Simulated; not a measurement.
## Electronic structure of H₅OPSi···H₂ in real space

Input file:

```
crystal:
  periodic: [false, false, false]
  atoms:
    - {symbol: Si, position_ang: [-0.166298, -0.793399, 0.724918]}
    - {symbol: H, position_ang: [1.152642, 2.956986, -0.049089]}
    - {symbol: H, position_ang: [-0.004024, -2.233785, 1.031978]}
    - {symbol: H, position_ang: [-1.168703, -0.195244, 1.651572]}
    - {symbol: O, position_ang: [1.331312, -0.136969, 0.924189]}
    - {symbol: H, position_ang: [0.762229, 2.557910, -0.546930]}
    - {symbol: P, position_ang: [-0.927967, -0.377183, -1.357022]}
    - {symbol: H, position_ang: [1.432316, 0.790628, 0.702079]}
    - {symbol: H, position_ang: [-0.270439, -1.486920, -1.949411]}
    - {symbol: H, position_ang: [-2.141168, -1.082024, -1.132386]}
basis:
  gaussian: {orbitals: def2-TZVPP}
hamiltonian: {xc: pbe0, dispersion: d4}
output: {orbitals: {seedname: orbitals}}
```

Run with:

```sh
dft run in.yaml --threads 4 --pin off --events-out ev --progress --plain --max-ram 9574MiB
```

The product side of a reaction path; geometry: PBE0-D4/def2-TZVP.

Theory: RKS PBE0-D4/def2-TZVPP.

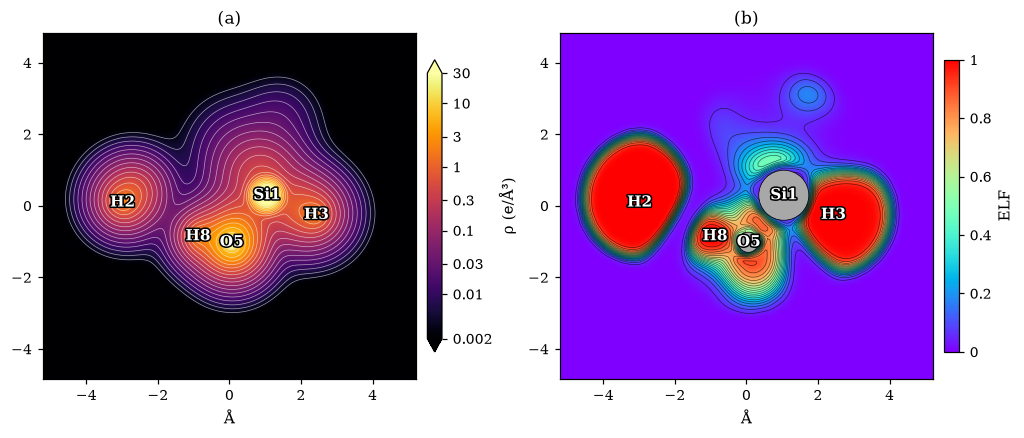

Figure 1. (a) total electron density; (b) electron localisation function on the plane of atoms Si1, O5 and H8. Grey discs cover the atomic cores in the ELF map.

Describe what can be read from this map.

Answer.
- The plane passes through Si, H and O nuclei.
- Si–O (1.65 Å): ρ is about 1.2 e/Å³ halfway; the ELF peaks at about 0.85 between the atoms, as expected for a polar covalent bond.
- O–H (0.96 Å): the density is about 3.8 e/Å³ at the midpoint; the ELF climbs to about 1 towards the hydrogen, as it does in any bond to H; a covalent bond by its length.
- Si–H (1.48 Å): ρ is about 0.83 e/Å³ halfway; the ELF climbs to about 1 towards the hydrogen.
- The ELF also peaks beside O5, away from the bonds: lone-pair regions.

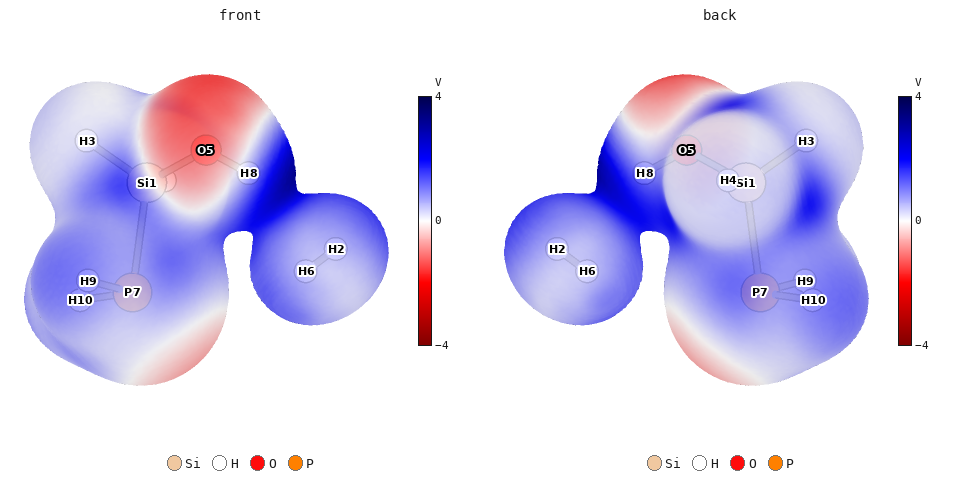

Figure 2. The molecular electrostatic potential painted on the density surface at 0.004 e/bohr³, seen from the front and from behind; red is negative and blue positive.

Which sites attract a positive test charge, and which a negative one?

Answer. A positive charge is drawn to the negative regions and a negative charge to the positive ones. The most negative region (about −1.5 V) lies over O5, the most positive (about +3.0 V) over H8. O5 is a likely acceptor of a hydrogen bond.

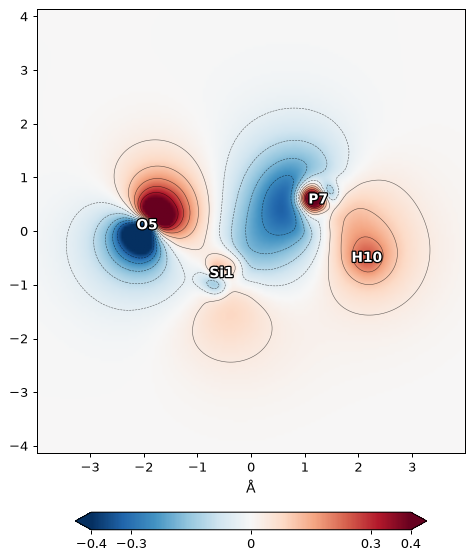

Figure 3. The HOMO−1 on the plane of atoms Si1, P7 and H10 (values in Å⁻³ᐟ²; the overall sign is arbitrary).

Describe this orbital and give its energy.

Answer. It lies mainly on P7 (about 25 %), O5 (about 25 %), Si1 (about 15 %) and H4 (about 15 %). Its energy is −8.61 eV.

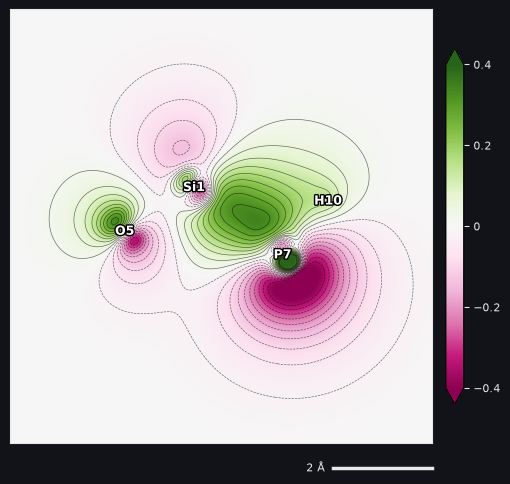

Figure 4. The HOMO on the plane of atoms O5, Si1 and P7 (values in Å⁻³ᐟ²; the overall sign is arbitrary).

What is the character of this orbital?

Answer. Its weight (Hirshfeld) is mainly on P7 (about 65 %) and Si1 (about 15 %); largely a lone pair of P7. Its energy is −7.52 eV.

The PBE0-D4/def2-TZVPP run behind this (10 atoms in its input) needed 1.8 s of wall time on 4 threads of Arm Neoverse V1. The host was shared, so the time is rough. The program was a development build.
